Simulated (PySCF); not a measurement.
**Geometry relaxation of CH$_{6}$OSi**

- system: CH$_{6}$OSi
- method: RKS PBE0-D4/def2-TZVP, density fitting (PySCF 2.14.0)

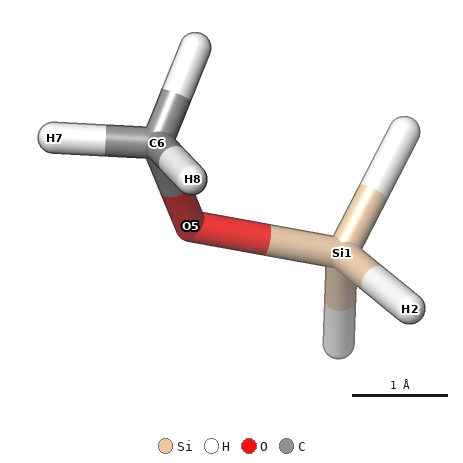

Fig. 1: The input geometry (stick view, seen at a tilt; atoms are numbered from 1 in the order of the input).

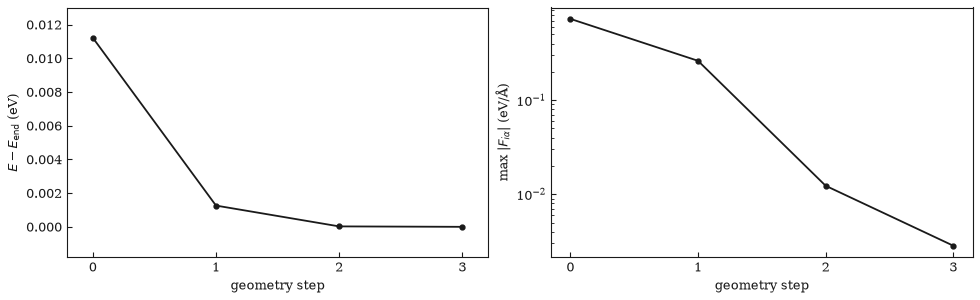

Fig. 2: Progress of the relaxation, step by step (the first geometry is step 0 here and step 1 in the log).

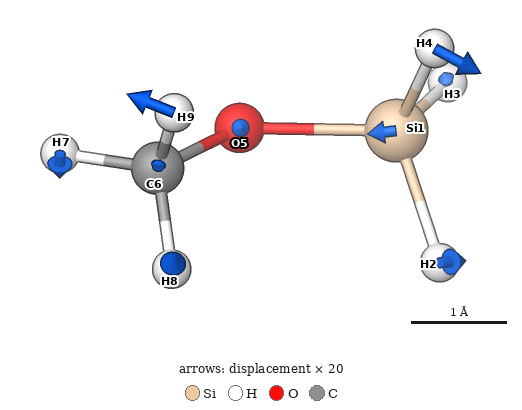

Fig. 3: The starting structure with the displacements as blue arrows, magnified 20 times (ball-and-stick view, seen at a tilt). The two geometries are laid on each other by the best rigid fit. H4 moves most after the best rigid fit: 0.028 Å. Largest moves by element: H 0.028 Å, Si 0.016 Å, O 0.010 Å, C 0.007 Å. Distances before and after: Si1–O5 1.660 → 1.642 Å, O5–C6 1.420 → 1.408 Å, Si1–H2 1.486 → 1.490 Å. After 3 geometry steps the energy has fallen by 0.011 eV. The largest force component goes from 0.73 to 0.0028 eV/Å. (Atoms are counted from 1 in the order of the input.)

These pictures come from the run below.

## The input
```python
import json, numpy as np
from pyscf import gto, scf, dft, mp, cc
EV, BOHR = 27.211386245988, 0.529177210903
mol = gto.M(atom="""
Si 0.277298 1.476706 -0.148022
H 1.473163 1.532000 -1.028689
H -0.850559 2.238515 -0.722924
H 0.646935 1.985014 1.198774
O -0.256194 -0.090180 -0.022363
C 0.570875 -1.121954 0.494722
H -0.014571 -2.040930 0.517565
H 1.447586 -1.273431 -0.142097
H 0.898960 -0.884243 1.510942
""", basis="def2-tzvp", charge=0, spin=0, max_memory=8670, verbose=0)
def mean_field(mol, dm=None):
    mf = dft.RKS(mol, xc="pbe0").density_fit()
    mf.conv_tol = 1e-9; mf.grids.level = 4
    mf.kernel(dm0=dm)
    if not mf.converged: mf = mf.newton().run(mf.mo_coeff, mf.mo_occ)
    assert mf.converged
    return mf
def d4(mol):
    from pyscf.dispersion.dftd4 import DFTD4Dispersion
    real = gto.M(atom=[(mol.atom_pure_symbol(i), mol.atom_coord(i)) for i in range(9)], unit='B', charge=mol.charge, spin=None, basis='def2-svp', verbose=0)
    r = DFTD4Dispersion(real, xc="pbe0", atm=True).get_dispersion(grad=True); return r["energy"], r["gradient"]
def energy_and_gradient(mol, dm=None):
    mf = mean_field(mol, dm); e, g = d4(mol)
    return mf, (mf.e_tot + e) * EV, (mf.nuc_grad_method().kernel()[:9] + g) * EV / BOHR
out = {}
# rational-function steps on a BFGS-updated Hessian; the first Hessian (eV/A^2) comes from GFN2-xTB
H = np.load("h0.npy"); x = mol.atom_coords(unit="A").ravel(); dm = old = None; trust = 0.2; steps = []
for it in range(90):
    mol.set_geom_(x.reshape(-1, 3), unit="A"); mf, e, g = energy_and_gradient(mol, dm); g = g.ravel(); dm = mf.make_rdm1()
    print(f"relax step {it + 1}: E = {e:.6f} eV, largest force component {abs(g).max():.4f} eV/A", flush=True); steps.append([e, x.reshape(-1, 3).tolist(), (-g).reshape(-1, 3).tolist()])
    if abs(g).max() < 0.008: out['converged'] = True; break
    if old is not None:
        s, z = x - old[0], g - old[1]
        if s @ z > 1e-8: H = H + np.outer(z, z) / (s @ z) - np.outer(H @ s, H @ s) / (s @ H @ s)
        trust = max(0.03, trust / 2) if e > old[2] + 1e-4 else min(0.35, trust * 1.3)
    w, V = np.linalg.eigh(H); w = np.maximum(abs(w), 0.08); f = V.T @ g; M = np.diag(np.append(w, 0.0)); M[-1, :-1] = M[:-1, -1] = f
    dx = V @ (-f / (w - np.linalg.eigvalsh(M)[0])); big = np.linalg.norm(dx.reshape(-1, 3), axis=1).max(); dx *= min(1, trust / big)
    old = (x, g, e); x = x + dx
out.update(energy=e, forces=steps[-1][2], positions=steps[-1][1], steps=steps)
out['s2'] = mf.spin_square()[0]; out['nelec'] = mol.nelec
print(f"Total energy {out['energy']:.6f} eV, <S^2> {out['s2']:.4f}")
json.dump(out, open("out.json", "w"), default=float)
```

Launch command:
```bash
OMP_NUM_THREADS=4 python run.py
```

## Output
```
relax step 1: E = -11054.640926 eV, largest force component 0.7329 eV/A
relax step 2: E = -11054.650888 eV, largest force component 0.2624 eV/A
relax step 3: E = -11054.652124 eV, largest force component 0.0123 eV/A
relax step 4: E = -11054.652150 eV, largest force component 0.0028 eV/A
Total energy -11054.652150 eV, <S^2> 0.0000
```

## Trajectory as extended XYZ (Å, eV, eV/Å), 4 frames, from step=1 to step=4
```
9
Properties=species:S:1:pos:R:3:forces:R:3 step=1 energy=-11054.64093
Si    0.2773    1.4767   -0.1480   -0.2001  -0.7329   0.0817
H     1.4732    1.5320   -1.0287    0.0537   0.0884  -0.0321
H    -0.8506    2.2385   -0.7229   -0.0008   0.0769  -0.0146
H     0.6469    1.9850    1.1988    0.0351   0.1054   0.0221
O    -0.2562   -0.0902   -0.0224    0.2568   0.1944   0.0429
C     0.5709   -1.1220    0.4947   -0.2764   0.4003  -0.1799
H    -0.0146   -2.0409    0.5176    0.0064  -0.0329   0.0067
H     1.4476   -1.2734   -0.1421    0.0640  -0.0494   0.0146
H     0.8990   -0.8842    1.5109    0.0619  -0.0502   0.0590
9
Properties=species:S:1:pos:R:3:forces:R:3 step=2 energy=-11054.65089
Si    0.2732    1.4538   -0.1454    0.0622   0.2624  -0.0313
H     1.4698    1.5542   -1.0310   -0.0228  -0.0380   0.0072
H    -0.8472    2.2364   -0.7174    0.0002  -0.0216   0.0043
H     0.6567    2.0091    1.1854   -0.0175  -0.0430  -0.0077
O    -0.2497   -0.0919   -0.0188   -0.0371  -0.0950   0.0091
C     0.5645   -1.1181    0.4929    0.0547  -0.1107   0.0456
H    -0.0165   -2.0425    0.5087    0.0101   0.0223  -0.0032
H     1.4527   -1.2787   -0.1309   -0.0272   0.0150   0.0023
H     0.8960   -0.9016    1.5165   -0.0218   0.0086  -0.0260
9
Properties=species:S:1:pos:R:3:forces:R:3 step=3 energy=-11054.65212
Si    0.2753    1.4606   -0.1467   -0.0047  -0.0101  -0.0009
H     1.4678    1.5465   -1.0364    0.0014   0.0021   0.0000
H    -0.8483    2.2386   -0.7163   -0.0002  -0.0025   0.0005
H     0.6582    2.0036    1.1872    0.0021   0.0018   0.0001
O    -0.2481   -0.0908   -0.0169    0.0024   0.0123   0.0001
C     0.5668   -1.1190    0.4948    0.0028  -0.0039   0.0047
H    -0.0138   -2.0428    0.5053    0.0019   0.0019  -0.0009
H     1.4556   -1.2745   -0.1280   -0.0020   0.0004   0.0017
H     0.8928   -0.9026    1.5193   -0.0029  -0.0019  -0.0051
9
Properties=species:S:1:pos:R:3:forces:R:3 step=4 energy=-11054.65215
Si    0.2766    1.4606   -0.1470   -0.0002  -0.0013   0.0002
H     1.4671    1.5467   -1.0394   -0.0004   0.0005  -0.0005
H    -0.8492    2.2368   -0.7143    0.0001   0.0017  -0.0003
H     0.6633    2.0054    1.1853   -0.0004   0.0003  -0.0010
O    -0.2466   -0.0902   -0.0150    0.0027  -0.0020   0.0027
C     0.5677   -1.1194    0.4960   -0.0016   0.0014   0.0013
H    -0.0120   -2.0439    0.5012    0.0015   0.0016  -0.0006
H     1.4588   -1.2717   -0.1242    0.0000  -0.0003   0.0012
H     0.8895   -0.9060    1.5223   -0.0010  -0.0020  -0.0028
```

## Results in brief

- outcome: converged
- total energy: −11054.6522 eV
- largest force (length of the vector) at the end: 0.004 eV/Å
- hardware: 4 threads of Arm Neoverse V1, 23 GiB of memory available, shared host
- wall time: 25 s (CPU time 87 s)
- peak memory: 1.3 GiB
